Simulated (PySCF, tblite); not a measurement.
# C₃H₃NO: changes of charge, electronic excitations, EPR parameters

Wanted: changes of charge, electronic excitations, EPR parameters for C₃H₃NO (`c1cnoc1`).

Programs: tblite 0.8.0 and PySCF 2.14.0, with routines of our own; each step states its level. All values are computed. Atoms count from 0.

## (1) The starting structure

8 atoms, charge 0, multiplicity 1; geometry from: start built from the parent or by distance geometry.

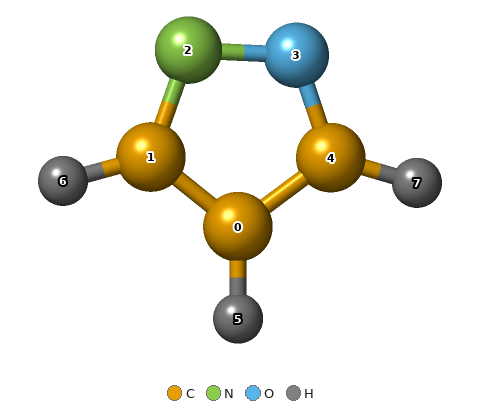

The starting geometry (carbon amber, nitrogen green, oxygen blue, hydrogen grey).

## (2) Optimising the geometry with GFN2-xTB

The job: settings as JSON, then the geometry in Å.

```
{"job": {"kind": "relax", "xc": "GFN2-xTB", "basis": "xTB"}, "charge": 0, "multiplicity": 1}
C      0.032300     0.671400    -0.290400
C      1.085600    -0.110800     0.010900
N      0.630900    -1.283300     0.530400
O     -0.682000    -1.223600     0.510100
C     -1.094000    -0.079100     0.059300
H      0.030900     1.687100    -0.719400
H      2.154500     0.150400    -0.103900
H     -2.140100     0.206800    -0.046000
```

The run is started by

```console
> OMP_NUM_THREADS=1 python redox_run.py task.json out
```

This one command runs all jobs of the session in turn.

Output:

```text
step      E/eV     max force
  0    -404.70520    3.373
  1    -404.91463    1.400
  2    -404.94519    0.579
  3    -404.95803    0.408
  4    -404.96690    0.264
  5    -404.97275    0.293
  6    -404.97755    0.309
  7    -404.98079    0.144
  8    -404.98178    0.073
  9    -404.98218    0.053
 10    -404.98235    0.029
 11    -404.98239    0.010
```

The steps of the relaxation:

```
step  energy from step 0 (eV)  largest force (eV/Å)
   0                   0.0000                3.3733
   1                  -0.2094                1.4002
   2                  -0.2400                0.5791
   3                  -0.2528                0.4081
   4                  -0.2617                0.2640
   5                  -0.2676                0.2928
   6                  -0.2724                0.3089
   7                  -0.2756                0.1442
   8                  -0.2766                0.0729
   9                  -0.2770                0.0528
  10                  -0.2772                0.0287
  11                  -0.2772                0.0101
```

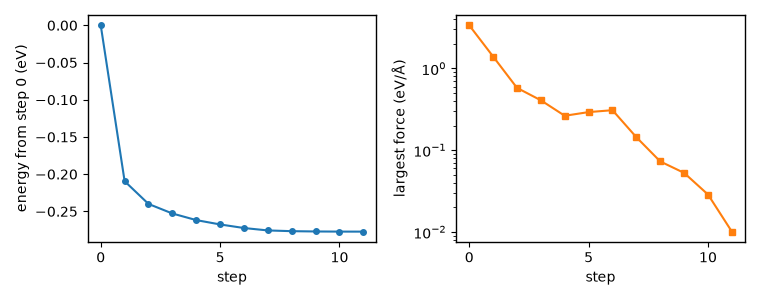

Energy and force, step by step.

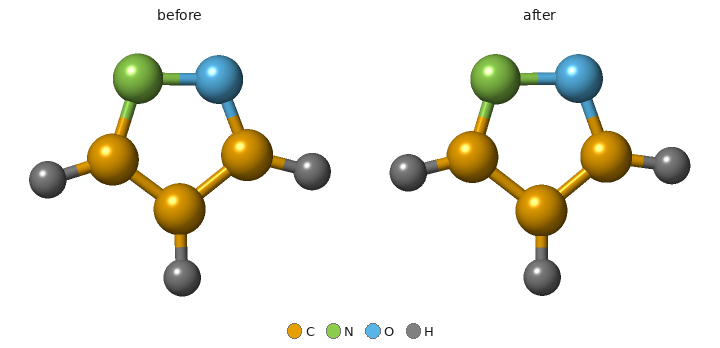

Before and after, at one scale.

Distances of close pairs at the start and the end, largest changes first:

```
 bond  before (Å)  after (Å)  change (Å)
C0–C1       1.346      1.414      +0.068
C1–N2       1.361      1.303      -0.058
O3–C4       1.297      1.334      +0.037
C1–H6       1.106      1.071      -0.035
C0–C4       1.398      1.363      -0.035
N2–O3       1.314      1.349      +0.035
C0–H5       1.103      1.069      -0.034
C4–H7       1.090      1.072      -0.018
```

The next job starts from the end point, and lists it.

## (3) Harmonic vibrations with GFN2-xTB

The job: settings as JSON, then the geometry in Å.

```
{"job": {"kind": "ir", "xc": "GFN2-xTB", "basis": "xTB"}, "charge": 0, "multiplicity": 1}
C      0.000418     0.719299    -0.308115
C      1.088783    -0.120391     0.023842
N      0.667773    -1.253720     0.508940
O     -0.680738    -1.209134     0.515803
C     -1.083877    -0.033802     0.030346
H      0.027670     1.703774    -0.723970
H      2.137922     0.071201    -0.075427
H     -2.139837     0.141597    -0.020548
```

Output:

```text
mode    cm-1     km/mol
  1     593.2      6.60
  2     638.1      0.90
  3     803.7      8.73
  4     827.8      7.13
  5     874.0      1.10
  6     874.3      0.06
  7     891.9      1.71
  8     989.0     75.83
  9    1040.6      2.11
 10    1094.0     12.21
 11    1108.2     20.42
 12    1203.4     24.66
 13    1348.1      9.08
 14    1413.5     41.28
 15    1553.1     25.18
 16    3174.8      1.38
 17    3185.3      9.36
 18    3204.1      9.92
ZPE 148.439  H(298)-E 160.411  G(298)-E 79.659 kJ/mol  S 270.84 J/(mol K)
```

Which atoms move in the most intense modes:

```
cm⁻¹  km/mol                               atoms
 989    75.8  N2 34 %, O3 24 %, H6 21 %, H7 17 %
1094    12.2  H7 29 %, H6 27 %, O3 19 %, C4 16 %
1108    20.4  H7 29 %, O3 19 %, H6 19 %, N2 16 %
1203    24.7  O3 25 %, C4 24 %, H6 17 %, C1 13 %
1414    41.3  N2 26 %, C4 26 %, C1 22 %, C0 21 %
1553    25.2  C1 31 %, C4 24 %, C0 21 %, N2 17 %
3185     9.4                             H6 86 %
3204     9.9                             H5 81 %
```

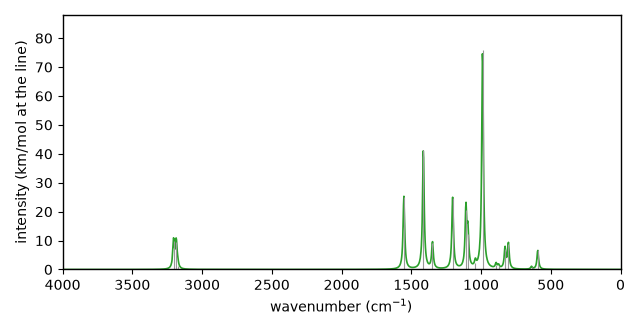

The infrared spectrum from these modes, unscaled. Lines are broadened to a width of 14 cm⁻¹ (Lorentzian).

## (4) Optimising the geometry at PBE0-D3(BJ)/def2-SVP

Settings changed since step 3:

```diff
@@ -1,2 +1,2 @@
-{"job": {"kind": "ir", "xc": "GFN2-xTB", "basis": "xTB"}, "charge": 0, "multiplicity": 1}
+{"job": {"xc": "PBE0", "basis": "def2-SVP", "d3": "d3bj", "grid": 1, "kind": "geom"}, "charge": 0, "multiplicity": 1}
 C      0.000418     0.719299    -0.308115
```

Output:

```text
step   0  E = -245.57978471  max force = 0.015204
step   1  E = -245.58083494  max force = 0.003626
step   2  E = -245.58085761  max force = 0.000222
step   3  E = -245.58086356  max force = 0.000987
step   4  E = -245.58087055  max force = 0.001891
step   5  E = -245.58087444  max force = 0.000740
step   6  E = -245.58087492  max force = 0.000119
optimisation converged
```

Wall time 13 s (1 thread of Arm Neoverse V1, shared host).

The steps of the relaxation:

```
step  energy from step 0 (eV)  largest force component (eV/Å)
   0                   0.0000                          0.7818
   1                  -0.0286                          0.1865
   2                  -0.0292                          0.0114
   3                  -0.0294                          0.0508
   4                  -0.0295                          0.0972
   5                  -0.0297                          0.0381
   6                  -0.0297                          0.0061
```

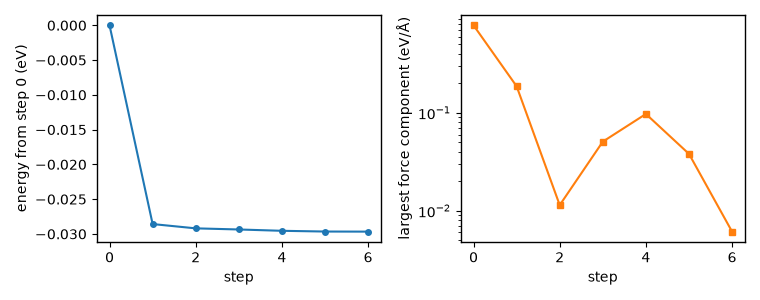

Energy and force, step by step.

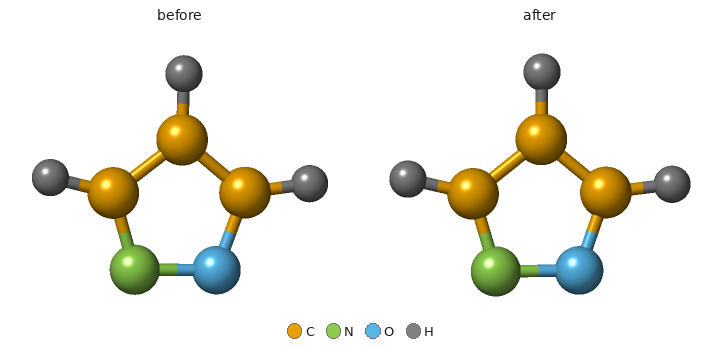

The geometry before (left) and after (right).

Close pairs (by a distance rule), those that changed most:

```
 bond  before (Å)  after (Å)  change (Å)
C1–H6       1.071      1.090      +0.019
C0–H5       1.069      1.086      +0.017
C4–H7       1.072      1.088      +0.016
N2–O3       1.349      1.361      +0.012
C0–C1       1.414      1.422      +0.007
C1–N2       1.303      1.307      +0.004
O3–C4       1.334      1.332      -0.002
C0–C4       1.363      1.361      -0.002
```

The next job starts from the end point, and lists it.

```
                         at the end point                value
  point group (found at 0.08 Å tolerance)                   Cs
rotational constants (GHz, main isotopes)  9.924, 9.736, 4.915
                        dipole moment (D)                 2.90
```

## (5) Harmonic vibrations (C3H3NO): PBE0-D3(BJ)/def2-SVP

The job: settings as JSON, then the geometry in Å.

```
{"job": {"xc": "PBE0", "basis": "def2-SVP", "d3": "d3bj", "grid": 2, "kind": "hessian"}, "charge": 0, "multiplicity": 1}
C      0.002322     0.752460    -0.238375
C      1.085044    -0.113746     0.075280
N      0.669459    -1.302355     0.426337
O     -0.689042    -1.256854     0.355428
C     -1.081867    -0.045504    -0.036251
H      0.028843     1.789954    -0.558672
H      2.155252     0.091566     0.056123
H     -2.155664     0.104939    -0.127542
```

Output:

```text
coarse grid: 7272 points
cycle   1  E = -245.5170587260  dE =  9.217e-01  |g| = 3.456e-01  |ddm| = 3.240e+00
cycle   2  E = -245.5104719084  dE =  6.587e-03  |g| = 4.071e-01  |ddm| = 5.750e-01
cycle   3  E = -245.5412295337  dE = -3.076e-02  |g| = 9.859e-02  |ddm| = 3.258e-01
cycle   4  E = -245.5427250156  dE = -1.495e-03  |g| = 3.961e-02  |ddm| = 8.946e-02
cycle   5  E = -245.5430995551  dE = -3.745e-04  |g| = 7.949e-03  |ddm| = 4.209e-02
cycle   6  E = -245.5431144041  dE = -1.485e-05  |g| = 2.771e-03  |ddm| = 9.371e-03
cycle   7  E = -245.5431160775  dE = -1.673e-06  |g| = 6.188e-04  |ddm| = 2.602e-03
final grid: 71944 points
cycle   8  E = -245.5808544754  dE = -5.815e-06  |g| = 9.906e-03  |ddm| = 1.764e-02
cycle   9  E = -245.5808132456  dE =  4.123e-05  |g| = 1.775e-02  |ddm| = 1.824e-02
cycle  10  E = -245.5808731998  dE = -5.995e-05  |g| = 1.505e-03  |ddm| = 1.244e-02
cycle  11  E = -245.5808737623  dE = -5.626e-07  |g| = 2.597e-04  |ddm| = 1.580e-03
cycle  12  E = -245.5808737767  dE = -1.431e-08  |g| = 1.111e-04  |ddm| = 3.056e-04
cycle  13  E = -245.5808737792  dE = -2.535e-09  |g| = 3.989e-05  |ddm| = 1.138e-04
cycle  14  E = -245.5808737795  dE = -3.637e-10  |g| = 1.317e-05  |ddm| = 4.728e-05
cycle  15  E = -245.5808737796  dE = -3.604e-11  |g| = 1.631e-06  |ddm| = 1.174e-05
converged SCF energy = -245.5808737796

mode    cm-1
  1     622.4
  2     669.7
  3     788.9
  4     887.2
  5     924.0
  6     934.0
  7     940.0
  8     976.9
  9    1046.8
 10    1145.4
 11    1182.1
 12    1265.4
 13    1427.1
 14    1510.8
 15    1637.9
 16    3271.9
 17    3292.7
 18    3316.0
ZPE 154.554  H(298)-E 166.286  G(298)-E 85.824 kJ/mol  S 269.87 J/(mol K)
```

Run time: 54 s. Hardware: 1 thread of Arm Neoverse V1, shared host; peak memory 1.3 GiB.

Zero-point energy 154.55 kJ/mol (xTB gave 148.44).

## (6) Single point (C₃H₃NO): wB97X-D3(BJ)/ma-def2-TZVP

Geometry: PBE0-D3(BJ)/def2-SVP.

Settings changed since step 5:

```diff
@@ -1,2 +1,2 @@
-{"job": {"xc": "PBE0", "basis": "def2-SVP", "d3": "d3bj", "grid": 2, "kind": "hessian"}, "charge": 0, "multiplicity": 1}
+{"job": {"kind": "sp", "xc": "wB97X", "basis": "ma-def2-TZVP", "d3": "d3bj", "grid": 2}, "charge": 0, "multiplicity": 1}
 C      0.002322     0.752460    -0.238375
```

Output:

```text
coarse grid: 7272 points
cycle   1  E = -246.1764975386  dE =  1.147e+00  |g| = 4.284e-01  |ddm| = 2.375e+00
cycle   2  E = -246.1928841710  dE = -1.639e-02  |g| = 3.918e-01  |ddm| = 6.377e-01
cycle   3  E = -246.2178954204  dE = -2.501e-02  |g| = 8.661e-02  |ddm| = 2.617e-01
cycle   4  E = -246.2192152083  dE = -1.320e-03  |g| = 2.723e-02  |ddm| = 7.035e-02
cycle   5  E = -246.2193835730  dE = -1.684e-04  |g| = 9.944e-03  |ddm| = 3.311e-02
cycle   6  E = -246.2194107905  dE = -2.722e-05  |g| = 1.883e-03  |ddm| = 1.376e-02
cycle   7  E = -246.2194126774  dE = -1.887e-06  |g| = 1.244e-03  |ddm| = 3.995e-03
final grid: 71944 points
cycle   8  E = -246.2090792133  dE = -3.199e-05  |g| = 4.536e-03  |ddm| = 3.729e-02
cycle   9  E = -246.2090778408  dE =  1.373e-06  |g| = 5.429e-03  |ddm| = 5.198e-03
cycle  10  E = -246.2090825835  dE = -4.743e-06  |g| = 4.196e-04  |ddm| = 2.726e-03
cycle  11  E = -246.2090826167  dE = -3.320e-08  |g| = 2.138e-04  |ddm| = 4.863e-04
cycle  12  E = -246.2090826288  dE = -1.204e-08  |g| = 4.066e-05  |ddm| = 1.894e-04
cycle  13  E = -246.2090826294  dE = -6.188e-10  |g| = 1.396e-05  |ddm| = 7.382e-05
converged SCF energy = -246.2090826294
```

Wall time 8.8 s (1 thread of Arm Neoverse V1, shared host); peak memory 0.62 GiB.

Orbitals, density, ELF and potential are computed afterwards from the orbital file.

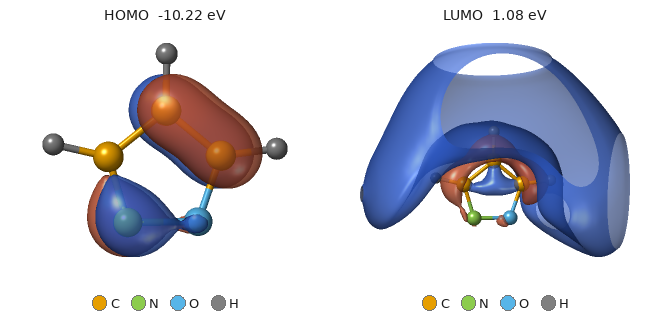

Frontier orbitals at wB97X/ma-def2-TZVP; each surface holds 70 % of the orbital's density, blue and red mark the sign. The LUMO is diffuse and is cut off by the edge of the grid.

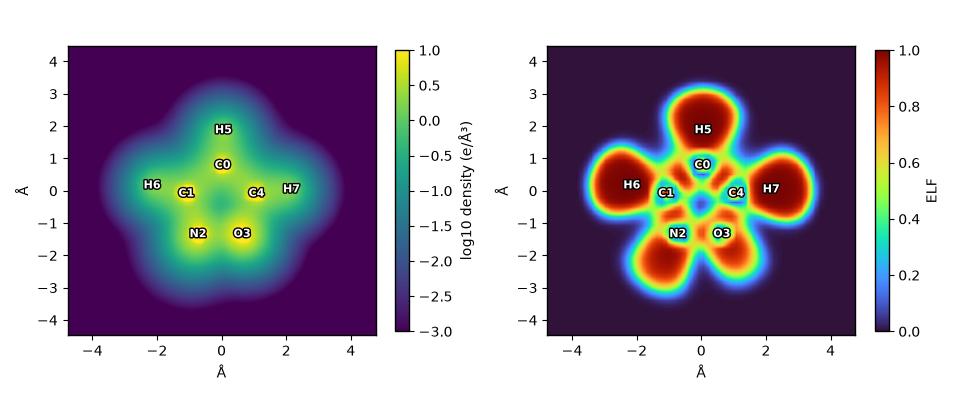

Density (left) and ELF (right) in a plane through or near 8 of the atoms.

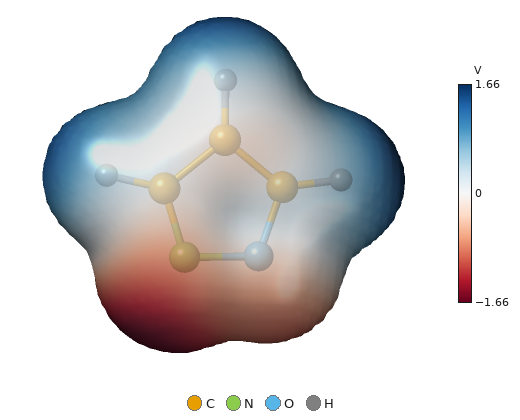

The potential that a unit positive charge feels on the 0.002 e/bohr³ surface, from -1.66 V near N2 to 1.57 V near H7.

## (7) Single point (C₃H₃NO+ (doublet)): wB97X-D3(BJ)/ma-def2-TZVP

Geometry: PBE0-D3(BJ)/def2-SVP, that of another charge or spin state.

Settings changed since step 6:

```diff
@@ -1,2 +1,2 @@
-{"job": {"kind": "sp", "xc": "wB97X", "basis": "ma-def2-TZVP", "d3": "d3bj", "grid": 2}, "charge": 0, "multiplicity": 1}
+{"job": {"kind": "sp", "xc": "wB97X", "basis": "ma-def2-TZVP", "d3": "d3bj", "grid": 2}, "charge": 1, "multiplicity": 2}
 C      0.002322     0.752460    -0.238375
```

Output:

```text
final grid: 71944 points
cycle   1  E = -245.8202526591  dE = -2.996e-02  |g| = 1.756e-01  |ddm| = 3.498e-01
cycle   2  E = -245.8269375304  dE = -6.685e-03  |g| = 1.296e-01  |ddm| = 1.779e-01
cycle   3  E = -245.8332035203  dE = -6.266e-03  |g| = 2.772e-02  |ddm| = 7.533e-02
cycle   4  E = -245.8335377509  dE = -3.342e-04  |g| = 8.491e-03  |ddm| = 1.565e-02
cycle   5  E = -245.8336911107  dE = -1.534e-04  |g| = 5.408e-03  |ddm| = 1.385e-02
cycle   6  E = -245.8337580353  dE = -6.692e-05  |g| = 2.510e-03  |ddm| = 9.878e-03
cycle   7  E = -245.8337791138  dE = -2.108e-05  |g| = 1.555e-03  |ddm| = 6.112e-03
cycle   8  E = -245.8337852675  dE = -6.154e-06  |g| = 9.194e-04  |ddm| = 2.666e-03
cycle   9  E = -245.8337907646  dE = -5.497e-06  |g| = 7.492e-04  |ddm| = 2.864e-03
cycle  10  E = -245.8337944976  dE = -3.733e-06  |g| = 5.219e-04  |ddm| = 2.632e-03
cycle  11  E = -245.8337974981  dE = -3.000e-06  |g| = 3.319e-04  |ddm| = 3.151e-03
cycle  12  E = -245.8337987379  dE = -1.240e-06  |g| = 2.155e-04  |ddm| = 2.114e-03
cycle  13  E = -245.8337992089  dE = -4.710e-07  |g| = 1.019e-04  |ddm| = 1.502e-03
cycle  14  E = -245.8337993331  dE = -1.242e-07  |g| = 4.250e-05  |ddm| = 1.015e-03
cycle  15  E = -245.8337993374  dE = -4.278e-09  |g| = 2.972e-05  |ddm| = 7.890e-05
converged SCF energy = -245.8337993374
```

It took 16 s on 1 thread of Arm Neoverse V1, shared host; peak memory 0.7 GiB.

(Part 1 of 3 ends here.)
